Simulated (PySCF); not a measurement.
C5H12AlClO2 (SMILES C=C(OCC)[O+](C)[AlH2-][Cl])

Input

```
{"job": {"kind": "nmr", "xc": "PBE0", "basis": "pcSseg-1"}, "charge": 0, "multiplicity": 1}
C      0.086185     0.434087     1.952578
C      0.290061     0.078590     0.692634
O     -0.524511     0.222364    -0.365146
C     -1.805586     0.813215    -0.208456
C     -2.462246     0.845940    -1.576218
O      1.394218    -0.526839     0.172684
C      2.486481    -0.814474     1.016230
Al     1.057472    -0.862184    -1.812746
Cl    -0.385326    -2.296585    -2.118276
H     -0.826235     0.904904     2.259296
H      0.819496     0.263162     2.714648
H     -2.397278     0.213442     0.495110
H     -1.686156     1.828262     0.193353
H     -2.548342    -0.165113    -1.963556
H     -3.449033     1.293295    -1.505504
H     -1.849382     1.423557    -2.262340
H      3.224311    -1.292994     0.373097
H      2.192421    -1.499769     1.815082
H      2.901470     0.103577     1.439918
H      2.491882    -1.496723    -1.804596
H      0.981177     0.547229    -2.446075
```

Launched as:

```sh
OMP_NUM_THREADS=1 python probes_run.py task.json out
```

Geometry: GFN2-xTB.

Computed with PBE0/pcSseg-1, SCF density, gas phase, non-relativistic (PySCF 2.14.0).

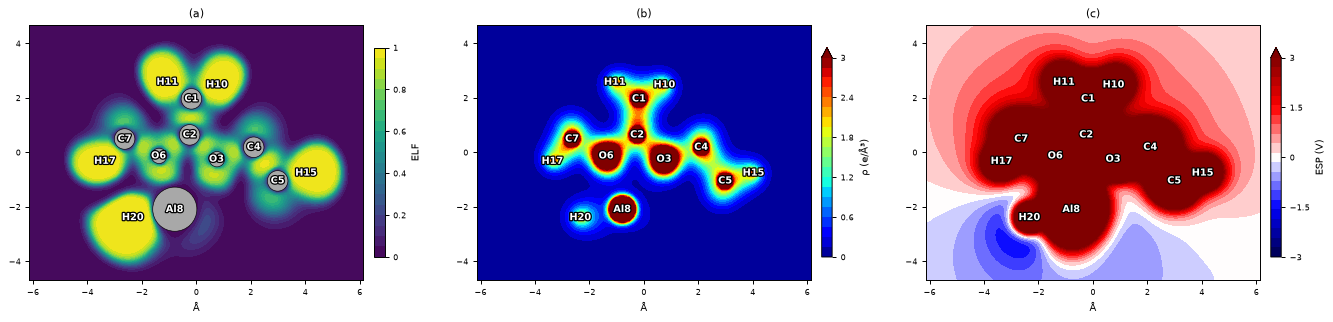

Figure 1. (a) ELF; (b) total electron density; (c) electrostatic potential on the plane of atoms C2, C1 and H10. Grey discs cover the atomic cores in the ELF map.

> What does the map show?

The section cuts through C, O, Al and H sites. C–C (1.32 Å): ρ at the midpoint is about 2.3 e/Å³; the ELF peaks at about 0.95 between the atoms: a multiple bond. C–O (1.34 Å): ρ at the midpoint is about 2.4 e/Å³; the ELF peaks at about 0.90 between the atoms: a shared but strongly polarised pair. Al–O (2.04 Å): ρ at the midpoint is about 0.36 e/Å³; the ELF peaks at about 0.90 in the valence shell of O, 0.5 Å from its nucleus, and is about 0.40 at the midpoint. C–H (1.07 Å): ρ at the midpoint is about 2 e/Å³; the ELF climbs to about 1 towards the hydrogen, as it does in any bond to H: an ordinary covalent bond to hydrogen. C–O (1.41 Å): ρ at the midpoint is about 2 e/Å³, with its minimum of 1.6 e/Å³ about 0.5 Å from C; the ELF peaks at about 0.90 between the atoms, as expected for a shared but strongly polarised pair. In this plane, outside the dense part of the molecule, the potential is most negative (−1.5 V) near H20.

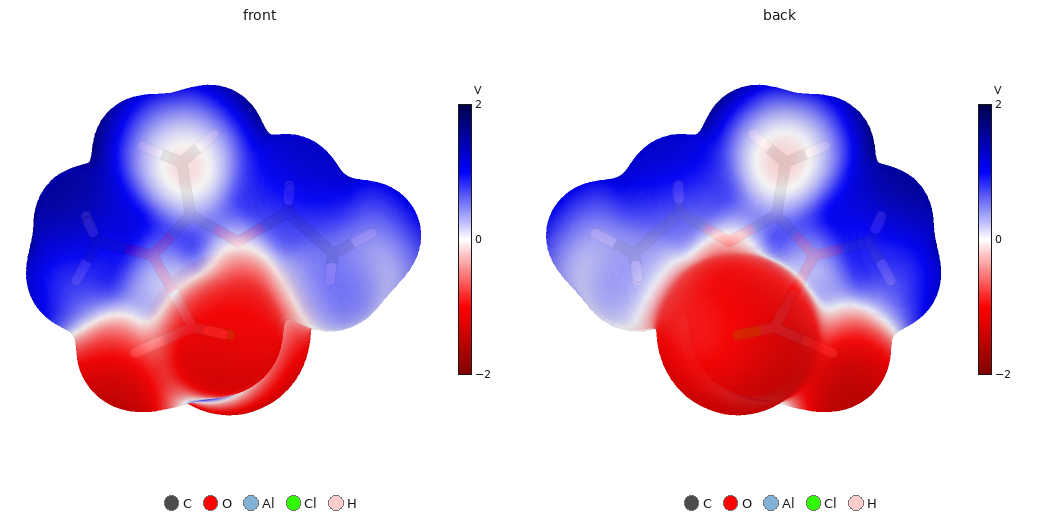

Figure 2. The molecular electrostatic potential painted on the density surface at 0.002 e/bohr³, seen from the front and from behind; red is negative and blue positive.

> Where is the surface potential most negative and most positive?

The most negative region (about −1.4 V) lies over Cl9 and H20, the most positive (about +1.6 V) over C7 and H11.

Timing: the PBE0/pcSseg-1 NMR shielding run behind this (21 atoms in its input) needed 2.2 min of wall time on one thread of AMD EPYC, with a peak memory of 1 GiB. The host was shared with other jobs.
